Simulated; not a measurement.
**Run report: GeH2Cl3F, geometry relaxation**

System: GeH2Cl3F.
Method: RKS LDA/def2-SVP.

The input holds or restrains some coordinates. It belongs to a series of runs on one base structure; here: pulled along the bonds that form and break, towards end B. Figures and captions count atoms from 1; the log counts them from 0 in places.

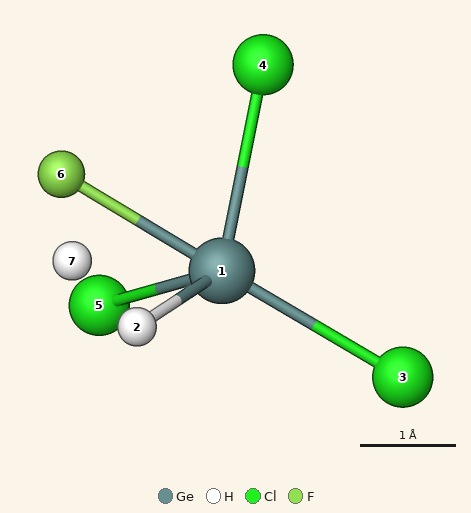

*The structure as given in the input (ball-and-stick view, seen at a tilt; atoms are numbered from 1 in the order of the input). Sticks mark near contacts.*

Summary:

| quantity | value |
| --- | --- |
| outcome | converged under the restraints of the input |
| total energy | −96592.6962 eV |
| mean-field energy | −96592.6962 eV |
| largest force (length of the vector) at the end, held atoms and coordinates included | 1.998 eV/Å |
| hardware | 2 threads of Arm Neoverse V1, 24 GiB of memory available, shared host |
| wall time | 16 s (CPU time 30 s) |
| peak memory | 0.16 GiB |

The input:
```yaml
crystal:
  periodic: [false, false, false]
  atoms:
    - { symbol: Ge, position_ang: [0.0, 0.0, 0.0] }
    - { symbol: H, position_ang: [0.0, 0.0, 1.9] }
    - { symbol: Cl, position_ang: [2.0935, 0.0, -0.7393] }
    - { symbol: Cl, position_ang: [-1.0456, 1.8115, -0.7393] }
    - { symbol: Cl, position_ang: [-1.0456, -1.8115, -0.7393] }
    - { symbol: F, position_ang: [-1.879, 0.0, 0.6243] }
    - { symbol: H, position_ang: [-1.0089, 0.0, 1.7574] }
basis:
  gaussian: { orbitals: def2-SVP }
hamiltonian:
  xc: lda
relax:
  f_tol: 0.15
  max_steps: 25
  restrain:
    - { distance: [0, 5], at: 1.68, k: 30.0 }
    - { distance: [6, 1], at: 0.66, k: 30.0 }
    - { distance: [0, 1], at: 2.75, k: 30.0 }
    - { distance: [6, 5], at: 2.12, k: 30.0 }
```

Launch command:
```bash
dft run input.yaml --threads 2 --pin off --max-ram 3072MiB --backend cpu --events-out ev --progress --plain --runs-dir out
```

The program's output:
```
The last accepted step is kept in [file] (removed where the run ends without a failure and the disk answers)
Engine: dft, aarch64-unknown-linux-gnu
Functional definition: SPW92
  exchange = slater_x
  correlation = pw_c
1200 factors; their error is unknown
mean field evaluation 1: about -96586.3284 eV, gradient 4.6e1 eV
mean field evaluation 2: about -96492.1548 eV, gradient 2.1e2 eV
mean field evaluation 4: about -96589.1081 eV, gradient 1.9e1 eV
mean field evaluation 8: about -96589.7852 eV, gradient 1.3e-1 eV
mean field evaluation 16: about -96589.7082 eV, gradient 2.6e-4 eV
mean field -96589.70819508 eV, -3549.6063053135 hartree, gradient 1.9e-5 eV, S^2 0.000000; 0 other end points of the search recorded, 0 dependent functions left out
the calculation of the forces begins
reference -96589.70822236 eV, -3549.6063063161 hartree; 47, 47 occupied and 63, 63 virtual orbitals, 1200 factors
relax step   1: F+E_penalty+E_count = -96589.70819508 eV  Δ(F+E_penalty+E_count) = +0.000e0 eV  max|allowed force component| = 3.668e0 eV/Å  E_restraint = 21.28976273 eV  max|allowed force component, restraints' pulls added| = 2.384e1 eV/Å  Δτ_max = 0.0000 Å  (30 SCF iters, accepted)
  distance Ge 0 - F 5 = 1.9800 Å
  distance H 6 - H 1 = 1.0189 Å
  distance Ge 0 - H 1 = 1.9000 Å
  distance H 6 - F 5 = 1.4286 Å
these checks for a lower state are left out or cut short: starts, cluster_reference, orbital_swaps, neighbouring_geometries, increment
1200 factors; their error is unknown
mean field -96589.82011882 eV, -3549.6104184351 hartree, gradient 1.3e-5 eV, S^2 0.000000; 0 other end points of the search recorded, 0 dependent functions left out
[... from here on the field's lines of each further geometry are left out, up to the last ...]
relax step   2: F+E_penalty+E_count = -96589.82011882 eV  Δ(F+E_penalty+E_count) = -1.119e-1 eV  max|allowed force component| = 2.677e0 eV/Å  E_restraint = 8.07126649 eV  max|allowed force component, restraints' pulls added| = 1.345e1 eV/Å  Δτ_max = 0.1949 Å  (41 SCF iters, accepted)
relax step   3: F+E_penalty+E_count = -96590.16020196 eV  Δ(F+E_penalty+E_count) = -3.401e-1 eV  max|allowed force component| = 2.937e0 eV/Å  E_restraint = 1.31534373 eV  max|allowed force component, restraints' pulls added| = 6.572e0 eV/Å  Δτ_max = 0.1947 Å  (35 SCF iters, accepted)
relax step   4: F+E_penalty+E_count = -96591.29665878 eV  Δ(F+E_penalty+E_count) = -1.136e0 eV  max|allowed force component| = 2.740e0 eV/Å  E_restraint = 0.08654979 eV  max|allowed force component, restraints' pulls added| = 1.416e0 eV/Å  Δτ_max = 0.1949 Å  (35 SCF iters, accepted)
relax step   5: F+E_penalty+E_count = -96591.85385306 eV  Δ(F+E_penalty+E_count) = -5.572e-1 eV  max|allowed force component| = 2.143e0 eV/Å  E_restraint = 0.10315295 eV  max|allowed force component, restraints' pulls added| = 6.474e-1 eV/Å  Δτ_max = 0.1925 Å  (33 SCF iters, accepted)
relax step   6: F+E_penalty+E_count = -96592.18751011 eV  Δ(F+E_penalty+E_count) = -3.337e-1 eV  max|allowed force component| = 1.686e0 eV/Å  E_restraint = 0.12003030 eV  max|allowed force component, restraints' pulls added| = 9.619e-1 eV/Å  Δτ_max = 0.1927 Å  (30 SCF iters, accepted)
relax step   7: F+E_penalty+E_count = -96592.41884269 eV  Δ(F+E_penalty+E_count) = -2.313e-1 eV  max|allowed force component| = 1.791e0 eV/Å  E_restraint = 0.11255687 eV  max|allowed force component, restraints' pulls added| = 7.820e-1 eV/Å  Δτ_max = 0.2000 Å  (35 SCF iters, accepted)
relax step   8: F+E_penalty+E_count = -96592.61777212 eV  Δ(F+E_penalty+E_count) = -1.989e-1 eV  max|allowed force component| = 1.619e0 eV/Å  E_restraint = 0.11030425 eV  max|allowed force component, restraints' pulls added| = 8.707e-1 eV/Å  Δτ_max = 0.1994 Å  (30 SCF iters, accepted)
relax step   9: F+E_penalty+E_count = -96592.68614387 eV  Δ(F+E_penalty+E_count) = -6.837e-2 eV  max|allowed force component| = 1.908e0 eV/Å  E_restraint = 0.07760922 eV  max|allowed force component, restraints' pulls added| = 2.860e-1 eV/Å  Δτ_max = 0.1878 Å  (30 SCF iters, accepted)
the calculation of the forces begins
reference -96592.69615834 eV, -3549.7161109379 hartree; 47, 47 occupied and 63, 63 virtual orbitals, 1200 factors
relax step  10: F+E_penalty+E_count = -96592.69613029 eV  Δ(F+E_penalty+E_count) = -9.986e-3 eV  max|allowed force component| = 1.912e0 eV/Å  E_restraint = 0.07703671 eV  max|allowed force component, restraints' pulls added| = 6.031e-2 eV/Å  Δτ_max = 0.0606 Å  (26 SCF iters, accepted)
  distance Ge 0 - F 5 = 1.6964 Å
  distance H 6 - H 1 = 0.7275 Å
  distance Ge 0 - H 1 = 2.7661 Å
  distance H 6 - F 5 = 2.1270 Å
1200 factors; their error is unknown
mean field evaluation 96: about -96592.7747 eV, gradient 6.2e-2 eV
```

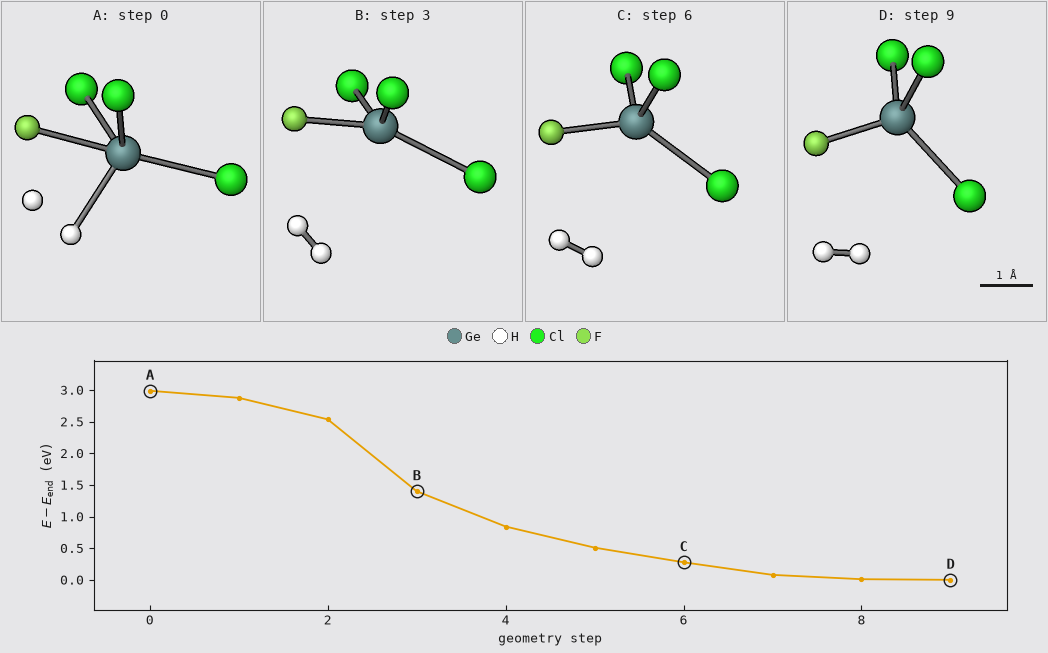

*Frames of the restrained relaxation (ball-and-stick view, seen at a tilt) above the curves, on which the letters mark them (the first geometry is step 0 here and step 1 in the log).*

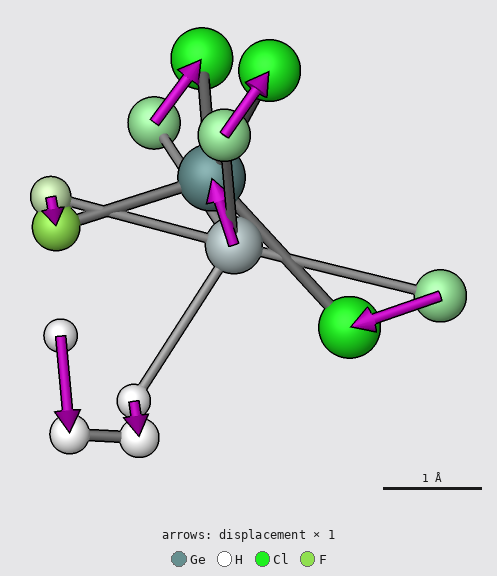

*Start (faint) and end (solid) with the displacements as pink arrows, at true length (ball-and-stick view, seen at a tilt). The two geometries are laid on each other by the best rigid fit.*

The energy falls by 2.988 eV in 9 geometry steps. Largest force component: 3.7 eV/Å at the start, 1.9 eV/Å at the end. The largest move after the best rigid fit is that of H7, 1.01 Å. By element the largest moves are H 1.01 Å, Cl 1.00 Å, Ge 0.74 Å, F 0.32 Å. Distances before and after: Ge1–H2 1.900 → 2.766 Å, H2–H7 1.019 → 0.728 Å, Ge1–F6 1.980 → 1.696 Å, Ge1–Cl3 2.220 → 2.114 Å. New bonds form: H2–H7 (1.02 → 0.73 Å). Among the angles that change: Cl3–Ge1–F6 178.9° → 116.0°, Cl4–Ge1–F6 70.0° → 105.9°, Cl4–Ge1–Cl5 109.5° → 112.1°. (Atoms are counted from 1 in the order of the input.)

```
mean field -96592.69613029 eV, -3549.7161099072 hartree, gradient 7.6e-5 eV, S^2 0.000000; 1 other end points of the search recorded, 0 dependent functions left out
the calculation of the forces begins
reference -96592.69615834 eV, -3549.7161109379 hartree; 47, 47 occupied and 63, 63 virtual orbitals, 1200 factors
Total energy: -96592.69615834 eV, -3549.7161109379 hartree
Atom 0 at    -0.552587     0.000000    -0.459352 Å, force     0.195917    -0.000000    -0.789890 eV/Å
Atom 1 at     0.189303     0.000000     2.205369 Å, force     1.911950    -0.000000    -0.548449 eV/Å
Atom 2 at     1.483093    -0.000000     0.110146 Å, force     0.014384    -0.000000     0.032364 eV/Å
Atom 3 at    -0.936956     1.750715    -1.574590 Å, force    -0.004781    -0.001628    -0.001579 eV/Å
Atom 4 at    -0.936956    -1.750715    -1.574590 Å, force    -0.004781     0.001628    -0.001579 eV/Å
Atom 5 at    -1.678723     0.000000     0.809346 Å, force    -0.446134     0.000000     0.207393 eV/Å
Atom 6 at    -0.452773    -0.000000     2.547470 Å, force    -1.666554     0.000000     1.101740 eV/Å
Dipole moment:     0.117271    -0.000000    -0.108377 e Å
```

Trajectory as extended XYZ (Å, eV, eV/Å), 10 frames, from step=1 to step=10:
```
7
Properties=species:S:1:pos:R:3:forces:R:3 step=1 energy=-96589.70819
Ge    0.0000    0.0000    0.0000   -2.3471   0.0000  -1.1787
H     0.0000    0.0000    1.9000   -0.0940   0.0000  -0.6545
Cl    2.0935    0.0000   -0.7393   -1.1572   0.0000   0.7588
Cl   -1.0456    1.8115   -0.7393    1.8618   0.2855  -0.5289
Cl   -1.0456   -1.8115   -0.7393    1.8618  -0.2855  -0.5289
F    -1.8790    0.0000    0.6243    0.3107   0.0000   3.6679
H    -1.0089    0.0000    1.7574   -0.4359   0.0000  -1.5357
7
Properties=species:S:1:pos:R:3:forces:R:3 step=2 energy=-96589.82012
Ge   -0.0918    0.0000   -0.1673   -2.6774   0.0000  -0.3786
H    -0.0591    0.0000    2.0858    0.2845   0.0000  -0.0458
Cl    2.0728    0.0000   -0.7311   -1.5484   0.0000   0.8414
Cl   -1.0290    1.8317   -0.7577    1.5962   1.1662  -1.0752
Cl   -1.0290   -1.8317   -0.7577    1.5962  -1.1662  -1.0752
F    -1.8831    0.0000    0.5321    0.6194   0.0000   2.1322
H    -0.8663    0.0000    1.8596    0.1294   0.0000  -0.3989
7
Properties=species:S:1:pos:R:3:forces:R:3 step=3 energy=-96590.16020
Ge   -0.2205    0.0000   -0.3060   -0.9025   0.0000  -0.0776
H    -0.0633    0.0000    2.2350    2.9369   0.0000   0.9942
Cl    2.0225    0.0000   -0.7062   -1.9487   0.0000   0.7615
Cl   -0.9972    1.8751   -0.7928    1.1954   1.9247  -1.3791
Cl   -0.9972   -1.8751   -0.7928    1.1954  -1.9247  -1.3791
F    -1.8851    0.0000    0.4147    0.1401   0.0000   2.0394
H    -0.7448    0.0000    2.0119   -2.6166   0.0000  -0.9594
7
Properties=species:S:1:pos:R:3:forces:R:3 step=4 energy=-96591.29666
Ge   -0.3680    0.0000   -0.3883    0.3850   0.0000  -0.7337
H     0.0014    0.0000    2.3345    2.7404   0.0000   0.7685
Cl    1.8497    0.0000   -0.6374   -1.4158   0.0000   0.6015
Cl   -0.8971    2.0000   -0.9041    0.6779   0.3052  -0.7078
Cl   -0.8971   -2.0000   -0.9041    0.6779  -0.3052  -0.7078
F    -1.8872    0.0000    0.4247   -0.5105   0.0000   1.5616
H    -0.6872    0.0000    2.1385   -2.5549   0.0000  -0.7824
7
Properties=species:S:1:pos:R:3:forces:R:3 step=5 energy=-96591.85385
Ge   -0.4612    0.0000   -0.4037    0.2150   0.0000  -0.6500
H     0.0713    0.0000    2.3119    2.1427   0.0000   0.3449
Cl    1.6967    0.0000   -0.5204   -0.3967   0.0000   0.5885
Cl   -0.8156    2.0103   -1.0220    0.0971  -0.0849  -0.4545
Cl   -0.8156   -2.0103   -1.0220    0.0971   0.0849  -0.4545
F    -1.9111    0.0000    0.5180   -0.1854   0.0000   0.9641
H    -0.6501    0.0000    2.2019   -1.9697   0.0000  -0.3386
7
Properties=species:S:1:pos:R:3:forces:R:3 step=6 energy=-96592.18751
Ge   -0.5108    0.0000   -0.4183    0.1439   0.0000  -0.6378
H     0.1385    0.0000    2.2720    1.6856   0.0000   0.0792
Cl    1.6276    0.0000   -0.3405   -0.1663   0.0000   0.5534
Cl   -0.8230    1.9776   -1.1599   -0.0597  -0.2928  -0.3320
Cl   -0.8230   -1.9776   -1.1599   -0.0597   0.2928  -0.3320
F    -1.8934    0.0000    0.5972   -0.0301   0.0000   0.6776
H    -0.6016    0.0000    2.2732   -1.5136   0.0000  -0.0085
7
Properties=species:S:1:pos:R:3:forces:R:3 step=7 energy=-96592.41884
Ge   -0.5040    0.0000   -0.3956    0.0437   0.0000  -1.0180
H     0.1559    0.0000    2.2995    1.7907   0.0000  -0.0314
Cl    1.6231    0.0000   -0.2366   -0.2222   0.0000   0.5652
Cl   -0.8722    1.8767   -1.3254   -0.0113  -0.2046  -0.1648
Cl   -0.8722   -1.8767   -1.3254   -0.0113   0.2046  -0.1648
F    -1.8388    0.0000    0.6737   -0.0068   0.0000   0.6514
H    -0.5776    0.0000    2.3737   -1.5827   0.0000   0.1623
7
Properties=species:S:1:pos:R:3:forces:R:3 step=8 energy=-96592.61777
Ge   -0.5391    0.0000   -0.4335    0.3410   0.0000  -0.6176
H     0.1976    0.0000    2.2349    1.6187   0.0000  -0.1601
Cl    1.5659    0.0000   -0.0456   -0.4198   0.0000   0.2500
Cl   -0.9006    1.8364   -1.4206   -0.0170  -0.1317  -0.1623
Cl   -0.9006   -1.8364   -1.4206   -0.0170   0.1317  -0.1623
F    -1.7913    0.0000    0.7268   -0.0878   0.0000   0.3972
H    -0.5175    0.0000    2.4224   -1.4181   0.0000   0.4551
7
Properties=species:S:1:pos:R:3:forces:R:3 step=9 energy=-96592.68614
Ge   -0.5411    0.0000   -0.4501    0.1118   0.0000  -1.0724
H     0.1625    0.0000    2.2250    1.9078   0.0000  -0.5852
Cl    1.5065    0.0000    0.0542    0.0455   0.0000   0.1857
Cl   -0.9367    1.7446   -1.5804   -0.0013  -0.0391   0.0645
Cl   -0.9367   -1.7446   -1.5804   -0.0013   0.0391   0.0645
F    -1.6658    0.0000    0.8169   -0.4677   0.0000   0.2520
H    -0.4743    0.0000    2.5785   -1.5948   0.0000   1.0910
7
Properties=species:S:1:pos:R:3:forces:R:3 step=10 energy=-96592.69613
Ge   -0.5526    0.0000   -0.4594    0.1959   0.0000  -0.7899
H     0.1893    0.0000    2.2054    1.9120   0.0000  -0.5484
Cl    1.4831    0.0000    0.1101    0.0144   0.0000   0.0324
Cl   -0.9370    1.7507   -1.5746   -0.0048  -0.0016  -0.0016
Cl   -0.9370   -1.7507   -1.5746   -0.0048   0.0016  -0.0016
F    -1.6787    0.0000    0.8093   -0.4461   0.0000   0.2074
H    -0.4528    0.0000    2.5475   -1.6666   0.0000   1.1017
```
